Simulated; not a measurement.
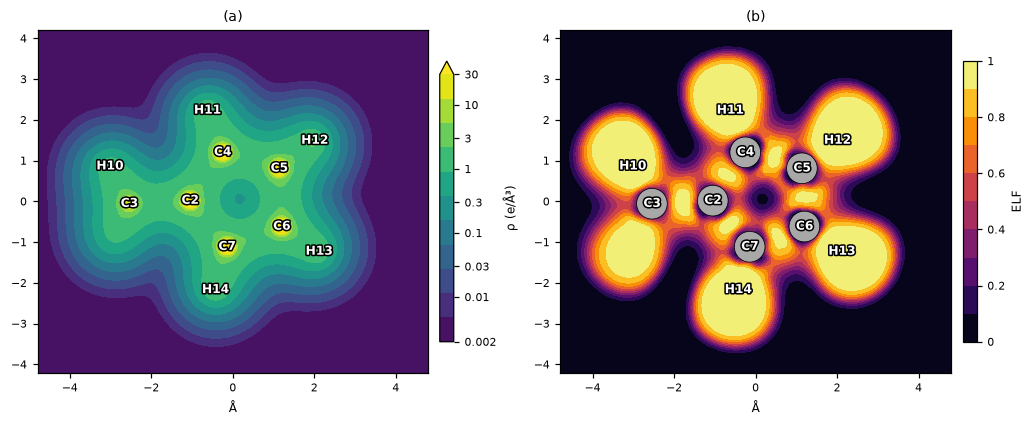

Figure 1: C9H8O3Ru (Ru(C5H4Me)(CO)2(CHO)). (a) electron density; (b) ELF on the plane of atoms C6, C5 and H12. Grey discs cover the atomic cores in the ELF map.

Geometry: PBE-D4/def2-SVP; core potentials replace the inner electrons of Ru.

The calculation used RKS PBE0-D4/def2-TZVP.

| atom | x (Å) | y (Å) | z (Å) |
| --- | --- | --- | --- |
| Ru | -0.3976 | -0.1047 | -0.7874 |
| C | 0.6262 | 0.5803 | 1.2017 |
| C | 1.8619 | 1.4224 | 1.3147 |
| C | -0.7252 | 1.0401 | 1.2329 |
| C | -1.5955 | -0.1122 | 1.1674 |
| C | -0.7795 | -1.2863 | 1.1409 |
| C | 0.5896 | -0.8684 | 1.1249 |
| H | 2.7049 | 0.9887 | 0.7436 |
| H | 2.1797 | 1.4898 | 2.3767 |
| H | 1.6875 | 2.4521 | 0.9490 |
| H | -1.0440 | 2.0884 | 1.2843 |
| H | -2.6921 | -0.0911 | 1.1836 |
| H | -1.1311 | -2.3228 | 1.0821 |
| H | 1.4625 | -1.5317 | 1.1020 |
| C | 0.9900 | 0.3730 | -1.9369 |
| O | 1.8820 | 0.7003 | -2.6117 |
| C | -1.6671 | 0.6685 | -1.9044 |
| O | -2.4745 | 1.1838 | -2.5704 |
| C | -0.4803 | -1.8826 | -1.8352 |
| O | 0.0257 | -2.9071 | -1.4288 |
| H | -1.0232 | -1.8803 | -2.8291 |

Question: Describe what can be read from this map.

Answer: The plane passes through C and H nuclei.
C–C (1.43 Å): ρ is about 2 e/Å³ halfway; the ELF peaks at about 0.95 between the atoms: localised, covalent bonding.
C–H (1.10 Å): ρ is about 2 e/Å³ halfway; the ELF climbs to about 1 towards the hydrogen, as it does in any bond to H: a covalent bond by its length.
C–C (1.50 Å): ρ at the midpoint is about 1.7 e/Å³; the ELF peaks at about 0.95 between the atoms; a shared electron pair.

Cost: the PBE0-D4/def2-TZVP single point behind this (21 atoms in its input) took 26 s of wall time on 4 threads of Arm Neoverse V1. Command: `dft run in.yaml --threads 4 --pin off --events-out ev --progress --plain --max-ram 6963MiB`. The host was shared with other jobs. The program was a development build.
